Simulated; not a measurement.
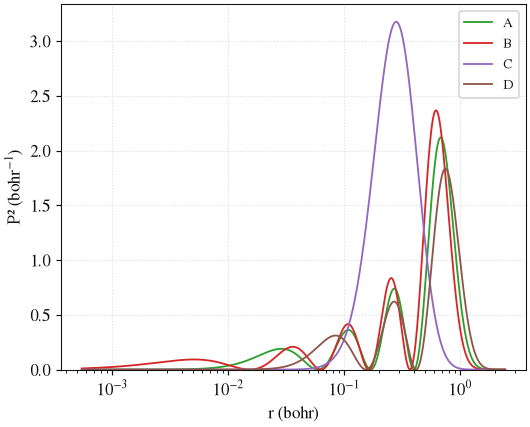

The uranium ion U¹⁹⁺ in the configuration [Xe] 4f14 5d5 (high spin). The calculation used the in-house radial solver at this level: scalar-relativistic Kohn-Sham, Slater X-alpha with alpha = 0.936, spin-polarised, spherical densities, finite nucleus.

The plot shows the radial probability densities P² of 5s up, 5d up, 4f up and 5p up.

**Which curve belongs to which orbital?**

A is 5p up; B is 5s up; C is 4f up; D is 5d up. 4f up: outer maximum at 0.281 bohr, ⟨r⟩ = 0.347 bohr, 0 nodes, eigenvalue −789.3 eV; 5s up: outer maximum at 0.621 bohr, ⟨r⟩ = 0.643 bohr, 4 nodes, eigenvalue −699.6 eV; 5p up: outer maximum at 0.682 bohr, ⟨r⟩ = 0.707 bohr, 3 nodes, eigenvalue −588.9 eV; 5d up: outer maximum at 0.748 bohr, ⟨r⟩ = 0.783 bohr, 2 nodes, eigenvalue −468.5 eV.

Cost: the run behind this needed 0.31 s on one thread (processor not recorded).
